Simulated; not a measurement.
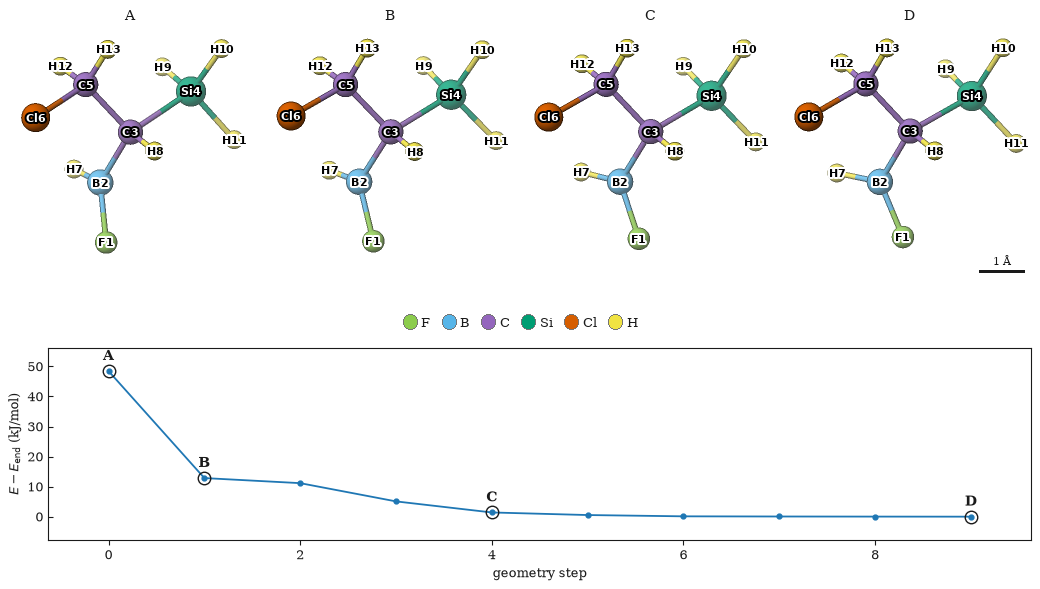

Frames of a relaxation of C2H7BClFSi, marked on the history of the run. A ball-and-stick model, seen at a tilt.

The run was meant to prepare an end point of a later path (hydrogen shift) calculation, from a guessed geometry; whether the relaxed structure still is that end point isn't judged here.

These are results of RKS PBE/def2-SVP, not measurements.

Input file:
```yaml
crystal:
  periodic: [false, false, false]
  atoms:
    - { symbol: F, position_ang: [-2.3946, 0.7403, 1.2749] }
    - { symbol: B, position_ang: [-1.6189, 0.182, 0.242] }
    - { symbol: C, position_ang: [-0.0577, 0.2959, 0.3216] }
    - { symbol: Si, position_ang: [0.7549, -1.4277, 0.4605] }
    - { symbol: C, position_ang: [0.5682, 1.0151, -0.8959] }
    - { symbol: Cl, position_ang: [0.0939, 2.7608, -0.8972] }
    - { symbol: H, position_ang: [-2.0945, -0.3664, -0.6667] }
    - { symbol: H, position_ang: [0.2856, 0.8594, 1.2558] }
    - { symbol: H, position_ang: [0.3427, -2.1844, -0.7036] }
    - { symbol: H, position_ang: [2.1455, -1.3607, 0.6189] }
    - { symbol: H, position_ang: [0.1116, -2.112, 1.6667] }
    - { symbol: H, position_ang: [0.2567, 0.5523, -1.8102] }
    - { symbol: H, position_ang: [1.627, 1.0107, -0.8519] }
basis:
  gaussian: { orbitals: def2-SVP }
hamiltonian:
  xc: pbe
relax:
  f_tol: 0.02
  max_steps: 50
```

Run as
```bash
dft run input.yaml --threads 2 --pin off --max-ram 3072MiB --backend cpu --events-out ev --progress --plain --runs-dir out
```

What happens along the run?

Answer. The atom that moves furthest after the best rigid fit is F1 (0.52 Å). Largest moves by element: F 0.52 Å, H 0.50 Å, Cl 0.20 Å, Si 0.11 Å, B 0.07 Å, C 0.06 Å. Near-neighbour distances that change, for instance: Si4–H10 1.401 → 1.505 Å, F1–B2 1.407 → 1.336 Å, B2–H7 1.163 → 1.221 Å, Si4–H9 1.448 → 1.505 Å. Among the angles between lasting bonds that change: F1–B2–H7 122.4° → 116.9°, H9–Si4–H10 113.5° → 108.7°, C3–B2–H7 118.8° → 122.9°. Among other motions, groups turn about B2–C3 by about 25°. Over 9 geometry steps the energy falls by 48.5 kJ/mol. Largest force component: 2.7 eV/Å at the start, 0.01 eV/Å at the end. From step 0 to 1: F1 moves most (0.19 Å), energy −35.6 kJ/mol. From step 1 to 4: H7 moves most (0.23 Å), energy −11.4 kJ/mol. From step 4 to 9: F1 moves most (0.18 Å), energy −1.40 kJ/mol.

Timing: the PBE/def2-SVP relaxation behind this (13 atoms in its input) took 25 s on 2 threads of Intel Xeon Platinum 8488C (Sapphire Rapids), with a peak memory of 0.21 GiB. The host was shared, so the time is rough. The program was a development build.
